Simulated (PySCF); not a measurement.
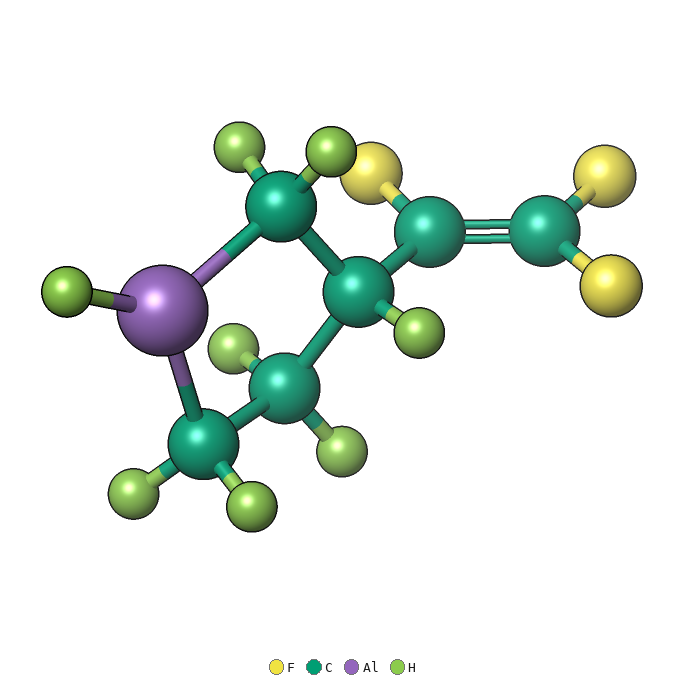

Double and triple bonds are drawn as two and three sticks.

The computed structure is the end point of a PBE0-D3(BJ)/def2-SVP optimisation. No frequency run is at hand to confirm it as a minimum.

**Count the atoms of each element.**

C₆H₈AlF₃, 18 atoms: 6 carbon, 8 hydrogen, 1 aluminium and 3 fluorine.

**Write the SMILES.**

FC(F)=C(F)[C@@H]1C[CH2][AlH][CH2]1

**Give the symmetry (Schoenflies symbol).**

C1.

More results for the same structure follow; atom numbers are the same in all pictures, views and colours differ.

## Shape

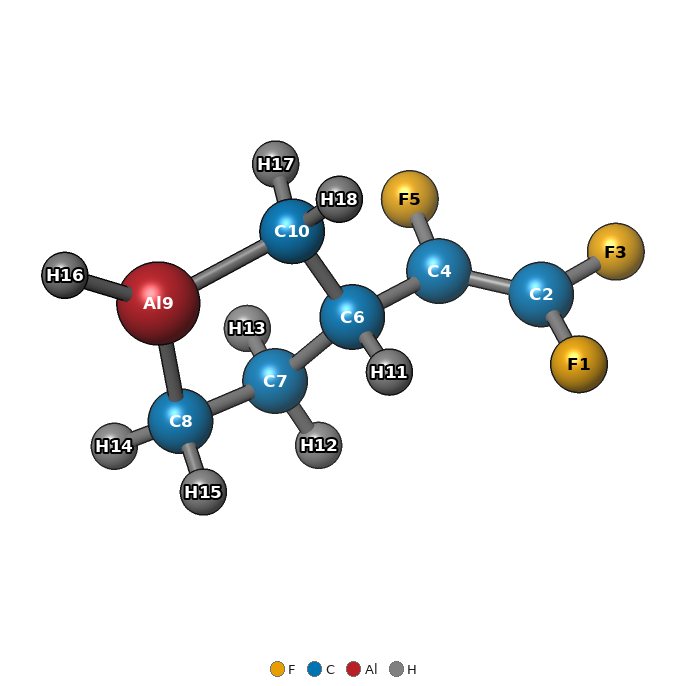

The atoms are numbered. No frequency run is at hand to confirm it as a minimum.

Give these bond angles: F5–C4–C6, C6–C7–C8, C6–C7–H13, C6–C10–Al9, C7–C8–H14, C7–C8–H15, C8–C7–H12, C8–C7–H13, C8–Al9–H16, Al9–C8–H15, Al9–C10–H17, C10–Al9–H16.

```
      angle  degrees
   F5–C4–C6    115.7
   C6–C7–C8    111.4
  C6–C7–H13    107.6
 C6–C10–Al9    101.5
  C7–C8–H14    112.5
  C7–C8–H15    110.0
  C8–C7–H12    112.6
  C8–C7–H13    109.8
 C8–Al9–H16    132.5
 Al9–C8–H15    108.6
Al9–C10–H17    108.4
C10–Al9–H16    131.5
```

## Dipole moment

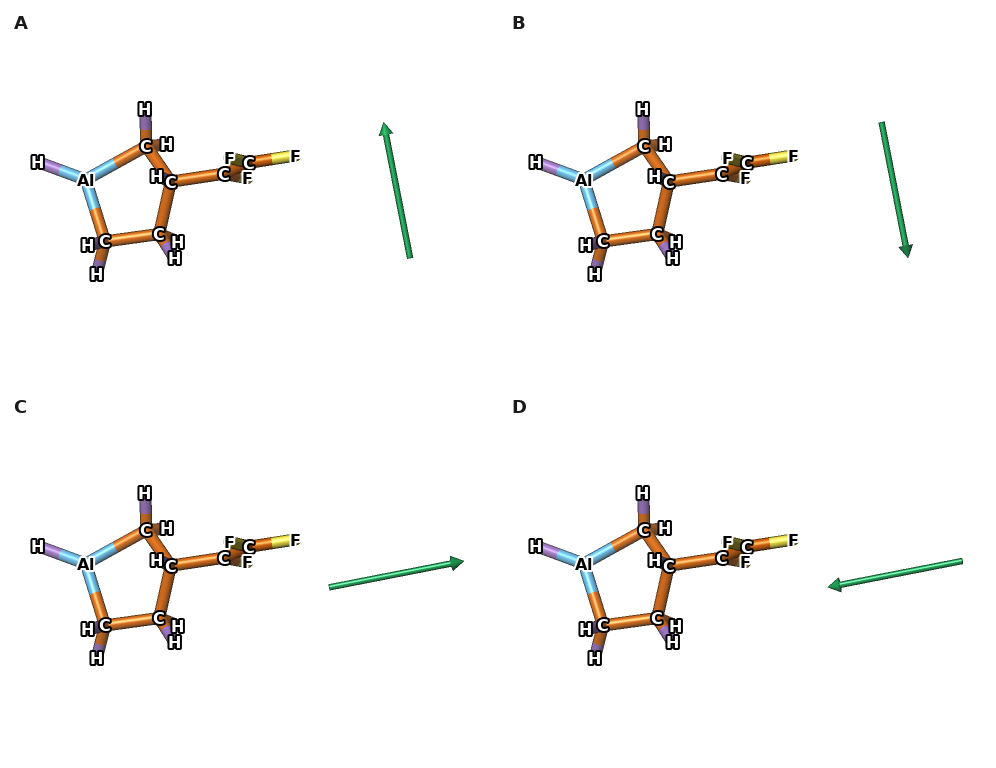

The same molecule four times, each with an arrow. No frequency run is at hand to confirm it as a minimum. Properties computed with PBE0/def2-SVPD, gas phase (PySCF 2.14.0).

**Which arrow points along the dipole moment, from the negative to the positive end?**

D. The dipole moment is 2.27 D.

## Quadrupole coupling

No frequency run is at hand to confirm it as a minimum. Electric field gradients from the ground-state density, PBE0/pcSseg-1 (PySCF 2.14.0), non-relativistic apart from any core potentials.

Give the largest field-gradient component, the quadrupole coupling constant and the asymmetry for 27Al at Al9 (Q = 146.6 mb), 2H at H11 (Q = 2.86 mb), 2H at H12 (Q = 2.86 mb).

```json
{"atom": "Al9", "V_zz (a.u.)": "1.498", "e²qQ/h (MHz)": "51.6", "η": "0.20"}
{"atom": "H11", "V_zz (a.u.)": "0.279", "e²qQ/h (MHz)": "0.187", "η": "0.06"}
{"atom": "H12", "V_zz (a.u.)": "0.285", "e²qQ/h (MHz)": "0.192", "η": "0.02"}
```

## Ring current

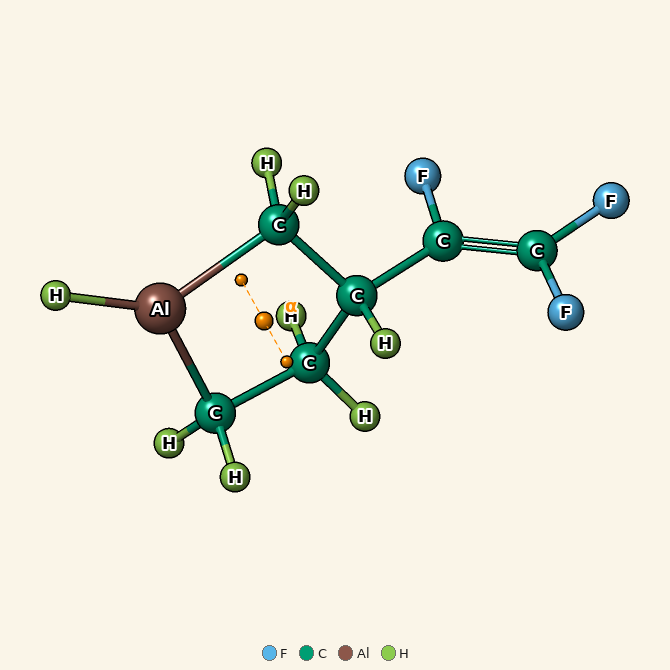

The small points mark where nucleus-independent chemical shifts (NICS) were computed: at the centre of each lettered ring and 1 Å above and below it. No frequency run is at hand to confirm it as a minimum. Properties computed with GIAO HF/pcSseg-1 NMR shielding, non-relativistic, gas phase (PySCF 2.14.0).

Give NICS(0), NICS(1) and the out-of-plane component NICS(1)zz for each ring (means of the two sides).

```json
{"ring": "α", "members": "C4Al", "NICS(0)": "−3.5", "NICS(1)": "−3.0", "NICS(1)zz": "−0.9"}
```

Values in ppm.

**What do the values say about the ring currents?**

Ring α: weak, as in a non-aromatic ring. NICS is one index among several.

Wall-clock times with 18 atoms in the input: HF/pcSseg-1 NMR shielding, 19 s; PBE0/pcSseg-1 NMR shielding, 38 s; PBE0-D3(BJ)/def2-SVP geometry optimisation, 3 min; TDDFT PBE0/def2-SVPD, 4.9 min. They ran on one thread of Arm Neoverse V2. Each time covers all that its run computed. The hosts were shared with other jobs.
